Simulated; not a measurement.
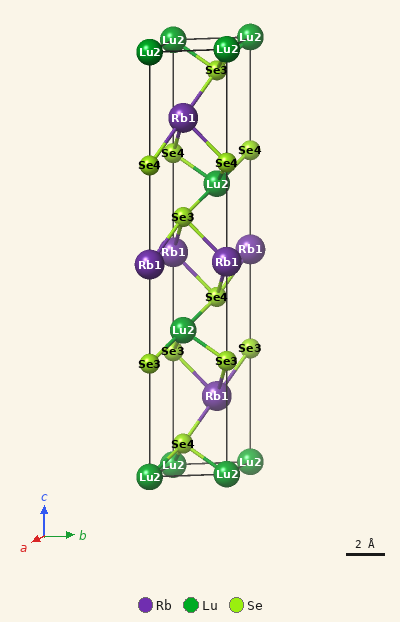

Fig. 1: The input geometry (ball-and-stick view of the cell 3 times as large as that of the calculation, set on its symmetry axes, seen slightly off an axis; atoms are numbered from 1 in the order of the input). Near neighbours in the crystal (not all of them lie inside the picture): Rb has 6 Se at 3.33 Å; Lu has 6 Se at 2.86 Å; Se has 3 Lu at 2.86 Å and 3 Rb at 3.33 Å.

# Run report: RbLuSe₂, single-point calculation

The run: single-point calculation of RbLuSe₂ (R-3m, 4 atoms in the cell). Method and program: DFT PBE, scalar-relativistic, plane waves, PAW, no spin polarisation.

Figures and captions count atoms from 1; the log counts them from 0 in places.

## The input
```yaml
crystal:
  lattice:
    - [2.0986333532, 1.2116465313, 7.6188399057]
    - [-2.0986333532, 1.2116465313, 7.6188399057]
    - [0.0, -2.4232930627, 7.6188399057]
  atoms:
    - { symbol: Rb, position: [0.5, 0.5, 0.5] }
    - { symbol: Lu, position: [0.0, 0.0, 0.0] }
    - { symbol: Se, position: [0.2667, 0.2667, 0.2667] }
    - { symbol: Se, position: [0.7333, 0.7333, 0.7333] }
basis:
  ecutwfc: 420
  ecutrho_ratio: 4
kpoints:
  mp_grid: { grid: [6, 6, 6] }
hamiltonian:
  xc: pbe
scf:
  occupations: { method: gaussian, width: 0.05 }
output:
  forces: true
  stress: true
  eigenvalues: true
```

Run as:
```bash
dft run input.yaml --threads 4 --pin off --max-ram 6144MiB --backend cpu --events-out ev --progress --plain --runs-dir out
```

## What the program printed
```
basis.fft_grid_basis auto: the FFT boxes are laid along the combinations [[1, 0, -1], [0, 1, -1], [0, 0, 1]] of the cell's own vectors, 4.197, 4.197 and 7.995 Å long. The dense box has 30×30×54 points. Along the cell's own vectors, as sized, it would have 54×54×54, 3.24 times as many. Of the 12 symmetry operations that the crystal satisfies within crystal.symmetry.tolerance (time reversal apart; of a slab, those that keep its plane) the dense box along the cell's own vectors carries 12, and the one as laid loses 8 of those. basis.fft_grid_basis: typed keeps the cell's own vectors: state it where this run's energies or levels are differenced outside the engine with another run's, or held beside a run that keeps those vectors.
Engine: dft, aarch64-unknown-linux-gnu
Pseudopotentials: kind: paw
Pseudopotential: Rb, paw, valence charge 9, recommended cutoff 420 eV (normal), Rb.paw
Pseudopotential: Lu, paw, valence charge 25, recommended cutoff 420 eV (normal), Lu.paw
Pseudopotential: Se, paw, valence charge 16, recommended cutoff 420 eV (normal), Se.paw
Functional definition: PBE
  parameter kappa = 0.804
  parameter beta = 0.06672455060314922
  exchange = pbe_x(kappa = kappa, mu = beta*pi^2/3)
  correlation = pbe_c(beta = beta)
Crystal: 4 atoms, lattice volume = 116.239 Å³
Basis set: ecut = 420 eV, 2227 PW (Γ), FFT grids on a1−a3, a2−a3, a3, exchange–correlation on 60×60×108 points (8 copies of the dense FFT grid, shifted against one another)
Bands: 40, of which v1, the nominal top of the filled ones, is band 33 counted from 1 (32 counted from 0)
Symmetry: 12 space group operations
Space group: R-3m (ITA 166), of the structure as read, at distance tolerance 4.9e-5 Å
k-points: 32 of 216
Non-local potential: Rb, projectors of the file, l = 0: 3, l = 1: 2, l = 2: 2
Non-local potential: Lu, projectors of the file, l = 0: 3, l = 1: 2, l = 2: 2, l = 3: 3
Non-local potential: Se, projectors of the file, l = 0: 2, l = 1: 2, l = 2: 3, l = 3: 1
PAW form: soft (Blöchl's): semilocal exchange-correlation on the pseudo side does not see the compensation charge
PAW one-centre angular grid: Rb, 110 points (default); XC on 64 Gauss nodes
PAW one-centre angular grid: Lu, 590 points (default); XC on 64 Gauss nodes
PAW one-centre angular grid: Se, 590 points (default); XC on 64 Gauss nodes
Initial density: superposition of atomic densities (neutral atoms: chi_scale 0, normalization atom), corrected by the library's trained network
Initial wavefunctions: pseudopotential atomic-orbital guess
Functional: x = pbe(κ = 0.804, μ = 0.2195149727645171), c = pbe(β = 0.06672455060314922)
SCF iter   1: F=—  HF=-28944.604709 eV  |F-HF|=—  |Δ(HF+E_count)|=         —  Δρ=8.99e-4  dr2=1.23e-3  ethr=1.77e-3  ⟨swp⟩=7.8  Hψ=5775  notcnv=0  defer=2
preconditioner: auto → Resta (q_TF=auto, 2.483 Å⁻¹)  ε∞=5.3  [insulator: Δε(μ)=1.978 eV  Ē_g=9.927 eV  σ=0.050 eV  W_gap=1.00  n_scr=30 (ndim 8)  ℏωp=20.7 eV  f_vac=0.092  D(μ)=0.00/eV (n_scr^D=0)  ε∞_Penn≈5.3]
SCF iter   2: F=—  HF=-28944.602046 eV  |F-HF|=—  |Δ(HF+E_count)|=   2.66e-3  Δρ=5.85e-4  dr2=3.77e-4  ethr=1.86e-6  ⟨swp⟩=3.6  Hψ=4146  notcnv=0  defer=44
SCF iter   3: F=—  HF=-28944.601652 eV  |F-HF|=—  |Δ(HF+E_count)|=   3.94e-4  Δρ=3.53e-4  dr2=1.99e-4  ethr=5.72e-7  ⟨swp⟩=3.0  Hψ=2585  notcnv=0  defer=23
automatic band count: iteration 3 solves 39 bands in place of 40: the levels show a gap, and the empty bands left out lie too high to hold charge; the band table lists the bands solved (type scf.n_extra_bands for more)
SCF iter   4: F=—  HF=-28944.601662 eV  |F-HF|=—  |Δ(HF+E_count)|=   1.04e-5  Δρ=1.19e-4  dr2=1.08e-5  ethr=3.02e-7  ⟨swp⟩=2.0  Hψ=2260  notcnv=0  defer=23
SCF iter   5: F=—  HF=-28944.601656 eV  |F-HF|=—  |Δ(HF+E_count)|=   6.01e-6  Δρ=6.21e-5  dr2=2.92e-6  ethr=1.64e-8  ⟨swp⟩=3.0  Hψ=2946  notcnv=0  defer=23
SCF iter   6: F=—  HF=-28944.601658 eV  |F-HF|=—  |Δ(HF+E_count)|=   1.25e-6  Δρ=2.41e-5  dr2=3.73e-7  ethr=4.43e-9  ⟨swp⟩=2.2  Hψ=2324  notcnv=0  defer=23
SCF iter   7: F=-28944.601657 eV  HF=-28944.601657 eV  |F-HF|=1.83e-8  |Δ(HF+E_count)|=   4.52e-7  Δρ=6.58e-6  dr2=4.42e-8  ethr=1.52e-10  ⟨swp⟩=12.4  Hψ=8782  notcnv=0
SCF 1 converged in 7 iterations: F = -28944.601657 eV  dr2 = 4.42e-8
  greatest PAW one-centre occupation: 1.000 electrons in one spin orbital (limit 2), on the Se atom at site 3 (counted from 0), in its partial waves of l = 2
SCF converged after 7 iterations
Free energy (F): -28944.601657 eV
Harris-Foulkes:  -28944.601657 eV  (|F-HF|=1.83e-8)
Internal energy: -28944.601657 eV  (E = F + TS)
E sigma→0 (E₀):  -28944.601657 eV
Fermi energy:    8.833377 eV
--- Per-component energies (eV) ---
  E_band       = -908.819451
  E_kinetic    = 850.186682
  E_local      = -14830.055747  (includes V_loc(G=0)·N_el)
  E_nonlocal   = -443.605710
  E_hartree    = 6676.155664
  E_xc         = -559.946176
  E_vxc        = -595.204894  (∫ρ·V_xc dr)
  E_paw        = -13812.974202  (= ΣΔE_a)
  E_vpaw       = 757.544046  (= ΣTr[D̂ρ^β])
  E_aug_tail   = -0.001146  (compensation charges beyond the density's cutoff)
  E_ewald      = -6824.361022
  E_smearing   = -0.000000  (= −TS)
  E_closure    = -0.000000  (closes the sum)
  Σ components = -28944.601657   (vs F -28944.601657, Δ=0.00e0)
--- Forces (eV/Å), atoms counted from 1 ---
  atom   1  Rb     0.00000000     0.00000000     0.00000000
  atom   2  Lu    -0.00000000     0.00000000     0.00000000
  atom   3  Se     0.00000000    -0.00000000     0.26202172
  atom   4  Se    -0.00000000     0.00000000    -0.26202172
  max |Σ_I F_I| component: 8.67e-19 eV/Å
--- Stress (GPa, compression-positive) ---
        0.133454       0.000000       0.000000
        0.000000       0.133454      -0.000000
        0.000000      -0.000000       2.486579
  P = ⅓ Tr σ = 0.9178 GPa (9.178 kbar)
--- Band table (eV; the first three rows and the last of 32) ---
  k-point 0: bands = ["-47.7539", "-38.1162", "-38.1162", "-38.1160", "-38.1160", "-38.1090", "-38.1090", "-38.1087", "-38.1087", "-38.1044", "-38.1043", "-18.4612", "-18.3791", "-18.3791", "-18.1389", "-4.1231", "-3.7776", "-2.1356", "-2.1356", "-1.8124", "3.5103", "3.5103", "3.5231", "3.5305", "3.5371", "3.5371", "3.5637", "4.6243", "6.2080", "6.2080", "7.7030", "7.8359", "7.8359", "10.6808", "11.0855", "11.0855", "11.1314", "12.7017", "13.0128"]
  k-point 1: bands = ["-47.7536", "-38.1161", "-38.1161", "-38.1160", "-38.1160", "-38.1090", "-38.1090", "-38.1087", "-38.1087", "-38.1043", "-38.1043", "-18.4577", "-18.3957", "-18.3827", "-18.1302", "-4.0129", "-3.7090", "-2.2125", "-2.1628", "-1.8974", "3.5109", "3.5152", "3.5232", "3.5297", "3.5352", "3.5366", "3.5566", "4.8942", "5.9480", "6.2806", "6.7063", "7.4999", "7.6117", "10.7667", "11.5001", "11.5933", "11.9114", "12.5865", "13.1653"]
  k-point 2: bands = ["-47.7531", "-38.1161", "-38.1160", "-38.1160", "-38.1160", "-38.1090", "-38.1090", "-38.1088", "-38.1087", "-38.1043", "-38.1043", "-18.4508", "-18.4282", "-18.3898", "-18.1128", "-3.7948", "-3.5741", "-2.3248", "-2.2164", "-2.0582", "3.5161", "3.5225", "3.5237", "3.5289", "3.5363", "3.5445", "3.5462", "4.8850", "5.5245", "6.0953", "6.4155", "7.0062", "7.1719", "10.3852", "12.2759", "12.3100", "12.3238", "12.9758", "13.7243"]
  k-point 31: bands = ["-47.7539", "-38.1162", "-38.1162", "-38.1160", "-38.1160", "-38.1090", "-38.1090", "-38.1087", "-38.1087", "-38.1043", "-38.1043", "-18.4619", "-18.3791", "-18.3791", "-18.1380", "-4.3372", "-3.4202", "-2.1357", "-2.1357", "-1.9967", "3.5098", "3.5098", "3.5161", "3.5255", "3.5370", "3.5370", "3.5637", "5.1072", "6.2738", "6.2738", "6.7378", "7.6879", "7.6879", "10.8877", "11.1558", "11.1558", "12.0991", "12.7596", "13.5288"]
```

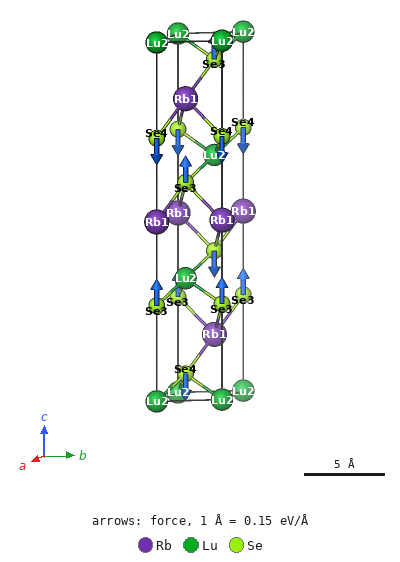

Fig. 2: Forces on the atoms as blue arrows (ball-and-stick view of the cell 3 times as large as that of the calculation, set on its symmetry axes, seen slightly off an axis; atoms are numbered from 1 in the order of the input). The largest act on Se3, Se4 (0.26 eV/Å). The geometry is not a stationary point of this energy.

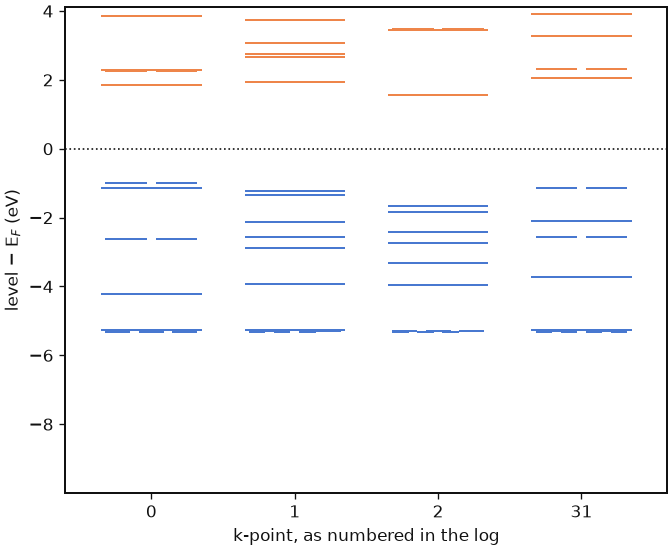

Fig. 3: Kohn–Sham levels near the Fermi level (dotted) at the few k-points that the log prints; levels within 0.02 eV of each other stand side by side. Among these points the highest filled and lowest empty levels are 2.55 eV apart; the gap on the full mesh, 2.00 eV, has an edge at a point that isn't printed.

## Summary

- outcome: converged
- space group (tolerance 0.01 Å): R-3m (166)
- electrons treated: 66
- free energy: −28944.6017 eV
- Fermi energy: 8.833 eV
- gap on the k-point mesh: 2.00 eV
- pressure: 0.92 GPa
- largest force (length of the vector): 0.262 eV/Å
- hardware: 4 threads of Arm Neoverse V2, 24 GiB of memory available, shared host
- wall time: 2.1 s (CPU time 7.8 s)
- peak memory: 0.51 GiB
